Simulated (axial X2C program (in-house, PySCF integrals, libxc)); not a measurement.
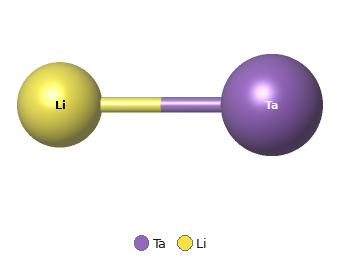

*The molecule at the reference distance of 2.765 Å.*

## Run report: TaLi, relativistic diatomic calculation

- system: TaLi, single determinant with M_S = 2 and |Λ| = 2.
- method: PBE0, spin-free X2C-1e, Ta dyall-cv3z, Li dyall-cv3z (cores contracted) (axial X2C program (in-house, PySCF integrals, libxc))

### The program's output
```
spin-free X2C-1e  PBE0
basis functions 226  fitting functions 1091  grid points 5085
iter        total energy     max residual
   1     -15612.493300398     4.27e+00
   2     -15612.678607045     5.27e-03
   3     -15612.677513921     9.12e-03
   4     -15612.679188387     1.57e-03
   5     -15612.679236450     3.46e-04
   6     -15612.679236249     3.04e-04
   7     -15612.679238300     5.66e-05
   8     -15612.679238558     3.72e-05
   9     -15612.679238776     1.49e-05
  10     -15612.679238891     5.25e-06
  11     -15612.679238902     1.10e-06
  12     -15612.679238902     6.43e-07
converged
one-electron -21515.11324830  Coulomb 6182.99109715  exact exchange -79.34243567  xc functional -243.12778380  nuclear repulsion 41.91313171
```

### The points of the curve

| R (Å) | E (hartree) | dipole (D; origin at the first atom, positive when the second is positive) | highest filled (eV) | lowest empty (eV) |
| --- | --- | --- | --- | --- |
| 2.516 | −15612.679723 | 3.56 | −3.99 | −1.58 |
| 2.599 | −15612.680202 | 3.73 | −3.94 | −1.60 |
| 2.682 | −15612.679998 | 3.88 | −3.91 | −1.62 |
| 2.765 | −15612.679239 | 4.01 | −3.88 | −1.65 |
| 2.862 | −15612.677836 | 4.12 | −3.84 | −1.69 |

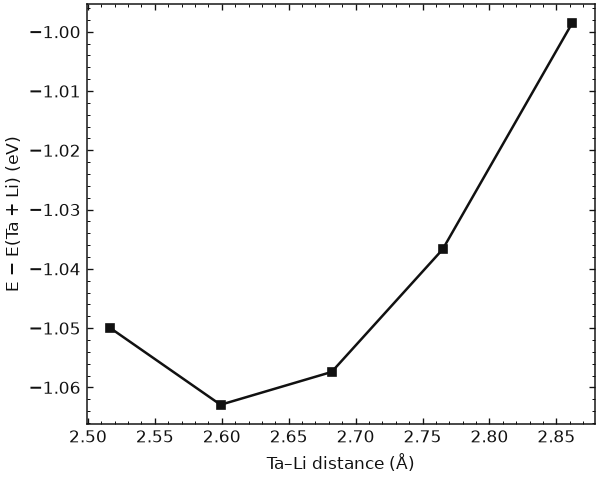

*Energy at 5 bond lengths, for one set of occupations held fixed; the line joins the points.*

A polynomial of degree 3 through 5 points gives rₑ = 2.612 Å, ωₑ = 324.9 cm⁻¹ and Bₑ = 0.3657 cm⁻¹. The minimum lies 1.06 eV below Ta + Li, each computed as one determinant at the same level.

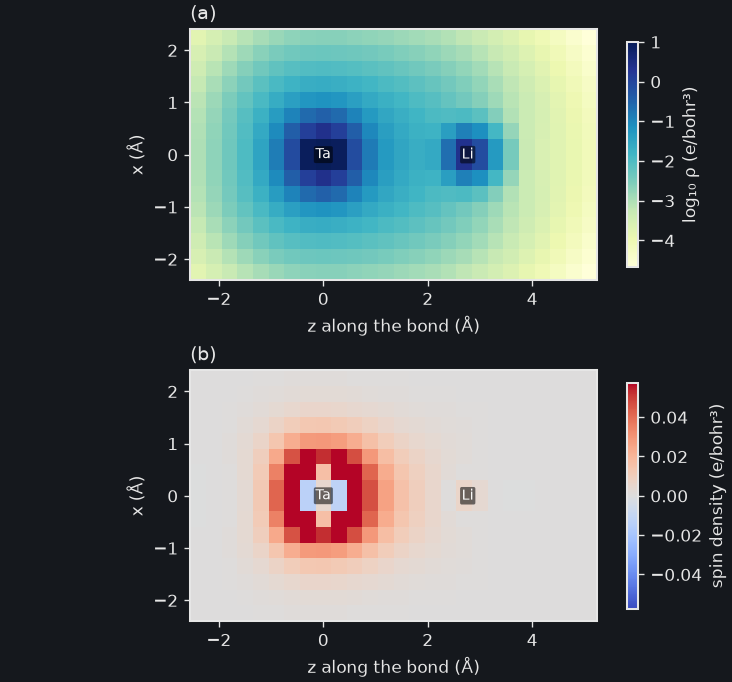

*(a) electron density on a logarithmic scale; (b) spin density, in a plane that holds the axis, at 2.77 Å, on points 0.3 Å apart (one half computed, the other mirrored); the structure near the nuclei is finer than these points.*

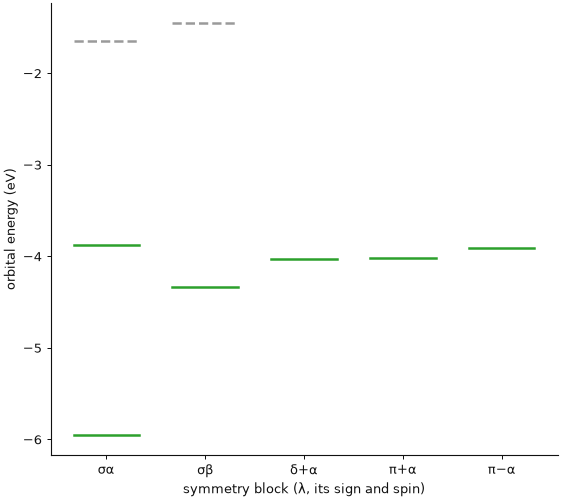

*Orbital energies near the frontier at 2.77 Å, filled (solid) and empty (dashed); a label such as π−α means λ = −1 and α spin.*

The highest filled orbital (σα; 74 % Ta d, 8 % Ta p) lies at −3.88 eV, the lowest empty one (σα; 36 % Li s, 28 % Ta p) at −1.65 eV.

### Input
```
{"zs": [73, 3], "q": 0, "bas": ["dyall-cv3z", "dyall-cv3z"], "levels": ["PBE0", "HF", "TPSSh"], "cc": true, "r0": 2.79, "thr": -1.0, "nmax": 90, "npts": 10, "nst": 2, "ntry": 6}
```

The line is the task of a batch: nuclear charges, charge, bases, the levels to run, a first guess of the distance and further settings. This report covers PBE0 without spin-orbit coupling. The log is that of the reference distance 2.765 Å.

The run was one of a batch that the task file lists, launched with:
```bash
python <driver script> task.json out
```

### Summary

- outcome: converged
- bond length rₑ: 2.612 Å
- ωₑ: 324.9 cm⁻¹
- energy at the minimum: −15612.68021 hartree
- depth below the fragments: 1.06 eV
- largest ⟨S²⟩ along the curve: 6.02
- hardware: 1 thread of Intel Xeon (Granite Rapids), 360 GiB of memory available, shared host
- wall time: 7 s
- peak memory: 0.51 GiB

### Notes

Caveats: 5 of the 10 points asked for were kept.
